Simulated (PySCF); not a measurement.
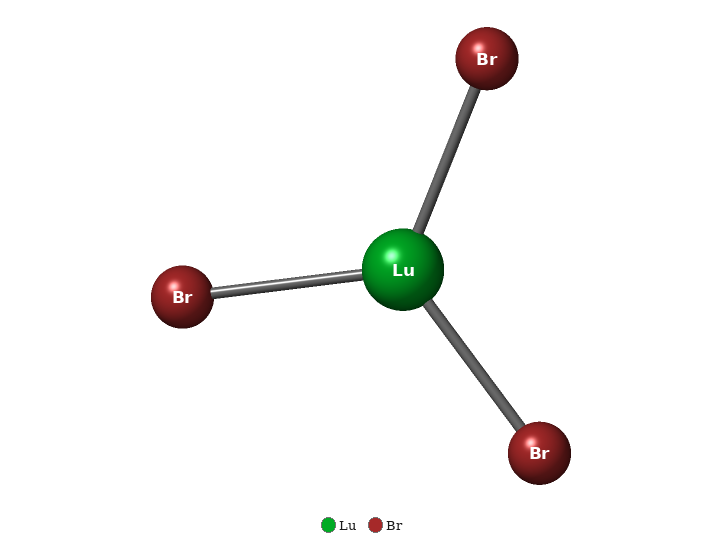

Charge 0, singlet. Sticks follow a distance rule. Harmonic vibrations computed with RKS-based PBE0, Lu lcecp-1-TZVP with ECP60, Br def2-TZVP; scalar-relativistic core potentials; density fitting (PySCF 2.14.0) at a stationary point of the same level.

### How many imaginary frequencies does it have?

A minimum: no imaginary frequency, and the lowest mode lies at 26 cm⁻¹.

### How many vibrational modes are there, and where do they lie?

6 modes: 26, 50, 50, 206, 249, 249 cm⁻¹.

Its softest mode lies under 30 cm⁻¹, so another, bent or twisted shape can't be ruled out. The search tried a few shapes and spins; others may lie lower.

Timing: the PySCF run behind this (4 atoms in its input) took 2.7 min of wall time on 8 threads (processor not recorded).
